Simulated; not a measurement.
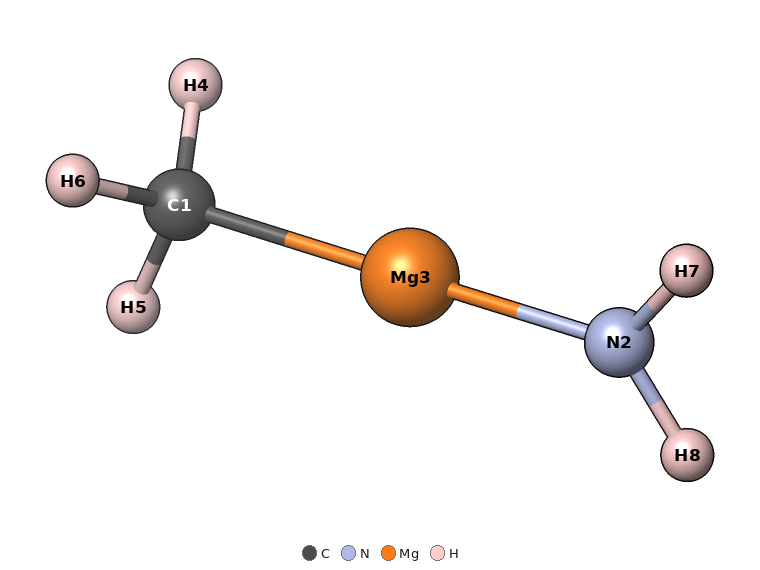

Atoms carry their numbers in the input. The geometry was computed by an optimisation with PBE-D4/def2-SVP. No frequency run is at hand to confirm it as a minimum.

Give the bond lengths.

```csv
bond,length (Å)
C1–Mg3,2.105
C1–H4,1.111
C1–H5,1.111
C1–H6,1.111
N2–Mg3,1.909
N2–H7,1.025
N2–H8,1.025
```

The run behind this (8 atoms in its input) took 25 s on 2 threads of Arm Neoverse V1. The host was shared, and the program was a development build.
